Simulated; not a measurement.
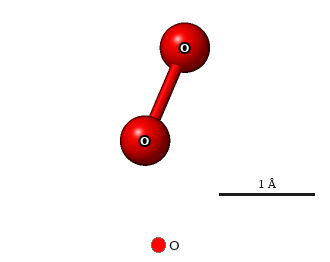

*The input geometry (ball-and-stick view, seen at an oblique angle).*

Bond lengths as drawn: O–O 1.19 Å.

O2: geometry relaxation

O2, multiplicity 3, computed with PBE0/aug-cc-pVTZ, UKS.

The geometry comes from this level: PBE0-D4/def2-TZVP.

## Input file
```yaml
crystal:
  periodic: [false, false, false]
  atoms:
    - symbol: O
      position_ang: [0.509550, -0.164850, 0.262450]
    - symbol: O
      position_ang: [-0.509550, 0.164850, -0.262450]
basis:
  gaussian:
    orbitals: aug-cc-pVTZ
hamiltonian:
  xc: pbe0
magnetization:
  spin_polarized: true
  initial_magnetization: 2
relax:
  f_tol: 0.002
total_charge: 0
output: {orbitals: {seedname: orbitals}}
```

Hardware: 1 thread of Arm Neoverse V1, 24 GiB of memory available, shared host.

Run as:
```bash
dft run job.yaml --threads 1 --pin off --max-ram 3480MiB --events-out events.jsonl --progress --plain --runs-dir runs
```

## Log
```
The last accepted step is kept in runs//last_step.txt (removed where the run ends without a failure and the disk answers)
Functional definition: PBE0
  name "PBE0"
  parameter a = 0.25
  parameter kappa = 0.804
  parameter beta = 0.06672455060314922
  exchange = (1 - a)*pbe_x(kappa = kappa, mu = beta*pi^2/3) + a*exact_x
  correlation = pbe_c(beta = beta)
438 factors; their error is unknown
mean field evaluation 1: about -4087.5582 eV, gradient 1.2e1 eV
mean field evaluation 2: about -4087.8427 eV, gradient 6.8e0 eV
mean field evaluation 4: about -4087.9732 eV, gradient 3.2e-1 eV
mean field evaluation 8: about -4087.9712 eV, gradient 3.3e-4 eV
mean field -4087.97122948 eV, -150.2301717571 hartree, gradient 5.6e-6 eV, S^2 2.010039; 0 other end points of the search recorded, 0 dependent functions left out
the calculation of the forces begins
reference -4087.97126413 eV, -150.2301730302 hartree; 9, 7 occupied and 83, 85 virtual orbitals, 438 factors
relax step   1: F+E_penalty+E_count = -4087.97122948 eV  Δ(F+E_penalty+E_count) = +0.000e0 eV  max|allowed force component| = 7.819e-2 eV/Å  Δτ_max = 0.0000 Å  (27 SCF iters, accepted)
these checks for a lower state are left out or cut short: starts, cluster_reference, orbital_swaps, neighbouring_geometries, increment
438 factors; their error is unknown
mean field evaluation 16: about -4087.9713 eV, gradient 6.9e-2 eV
mean field -4087.97127652 eV, -150.2301734855 hartree, gradient 7.7e-6 eV, S^2 2.010055; 0 other end points of the search recorded, 0 dependent functions left out
the calculation of the forces begins
reference -4087.97131114 eV, -150.2301747578 hartree; 9, 7 occupied and 83, 85 virtual orbitals, 438 factors
relax step   2: F+E_penalty+E_count = -4087.97127652 eV  Δ(F+E_penalty+E_count) = -4.703e-5 eV  max|allowed force component| = 1.482e-2 eV/Å  Δτ_max = 0.0004 Å  (23 SCF iters, accepted)
these checks for a lower state are left out or cut short: starts, cluster_reference, orbital_swaps, neighbouring_geometries, increment
438 factors; their error is unknown
mean field -4087.97127828 eV, -150.2301735502 hartree, gradient 3.3e-5 eV, S^2 2.010059; 0 other end points of the search recorded, 0 dependent functions left out
the calculation of the forces begins
reference -4087.97131289 eV, -150.2301748223 hartree; 9, 7 occupied and 83, 85 virtual orbitals, 438 factors
relax step   3: F+E_penalty+E_count = -4087.97127828 eV  Δ(F+E_penalty+E_count) = -1.760e-6 eV  max|allowed force component| = 3.887e-5 eV/Å  Δτ_max = 0.0001 Å  (21 SCF iters, accepted)
438 factors; their error is unknown
mean field evaluation 32: about -4087.9732 eV, gradient 3.2e-1 eV
```

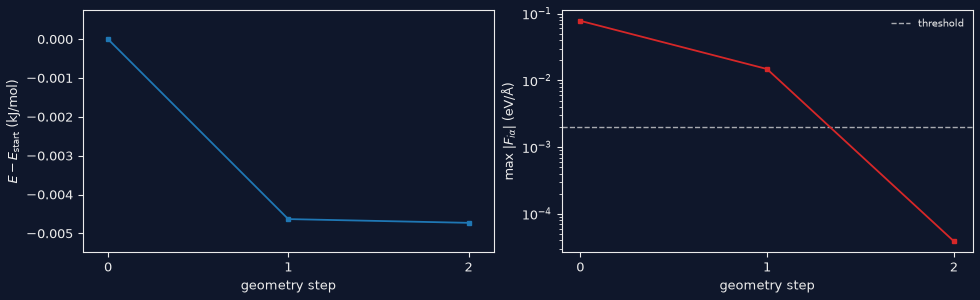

*Progress of the relaxation, step by step (the first geometry is step 0 here and step 1 in the log).*

No atom moves by more than 0.005 Å after the best rigid fit. After 2 geometry steps the energy has fallen by next to nothing (0.0 kJ/mol). Largest force component: 0.078 eV/Å at the start, under 0.0001 eV/Å at the end.

```
mean field -4087.97127828 eV, -150.2301735502 hartree, gradient 3.3e-5 eV, S^2 2.010059; 1 other end points of the search recorded, 0 dependent functions left out
the calculation of the forces begins
reference -4087.97131289 eV, -150.2301748223 hartree; 9, 7 occupied and 83, 85 virtual orbitals, 438 factors
Total energy: -4087.97131289 eV, -150.2301748223 hartree
Atom 0 at     0.510006    -0.164997     0.262685 Å, force     0.000039    -0.000013     0.000020 eV/Å
Atom 1 at    -0.510006     0.164997    -0.262685 Å, force    -0.000039     0.000013    -0.000020 eV/Å
Dipole moment:    -0.000000     0.000000     0.000000 e Å
```

## Trajectory as extended XYZ (Å, eV, eV/Å), 3 frames, from step=1 to step=3
```
2
Properties=species:S:1:pos:R:3:forces:R:3 step=1 energy=-4087.97123
O     0.5095   -0.1648    0.2625    0.0782  -0.0253   0.0403
O    -0.5095    0.1648   -0.2625   -0.0782   0.0253  -0.0403
2
Properties=species:S:1:pos:R:3:forces:R:3 step=2 energy=-4087.97128
O     0.5099   -0.1650    0.2626    0.0148  -0.0048   0.0076
O    -0.5099    0.1650   -0.2626   -0.0148   0.0048  -0.0076
2
Properties=species:S:1:pos:R:3:forces:R:3 step=3 energy=-4087.97128
O     0.5100   -0.1650    0.2627    0.0000   0.0000   0.0000
O    -0.5100    0.1650   -0.2627    0.0000   0.0000   0.0000
```

## Summary

- outcome: converged
- total energy: −150.230175 hartree
- basis functions: 92
- largest force: 0.000 eV/Å
- ⟨S²⟩: 2.010
- SCF solution under orbital rotations: stable
- HOMO (either spin): −8.91 eV
- LUMO (either spin): −2.81 eV
- dipole moment: 0.00 D
- wall time: 4.5 s
- peak memory: 0.12 GiB
